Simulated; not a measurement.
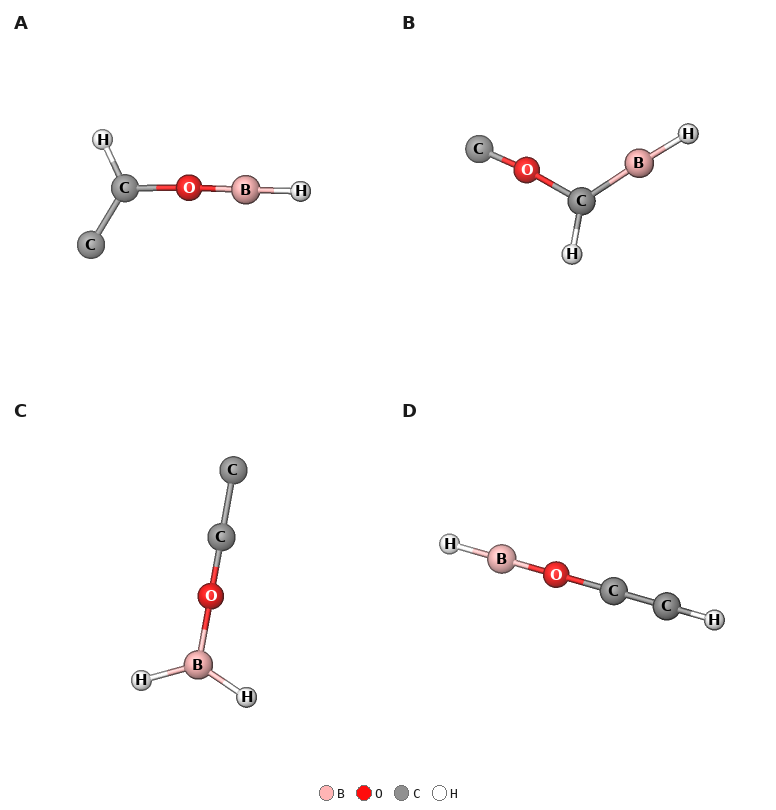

4 stationary structures of one formula. The species has charge +1 and is a spin singlet. Geometries: PBE0-D4/def2-TZVP. Electronic energies: PBE-D4/def2-TZVPP, without zero-point energy. No frequency run is at hand to confirm each as a minimum.

Question: Which structure is the most stable?

Answer: D is lowest (C∞v); A lies 2.293 eV above it (Cs), B lies 2.364 eV above it (Cs), C lies 4.331 eV above it.

Time and hardware: 4 timed runs behind this (PBE-D4/def2-TZVPP; inputs of 6 atoms) needed 1.1 to 2.1 s of wall time each, on 2 threads of Arm Neoverse V1. The hosts were shared, and the program was a development build.
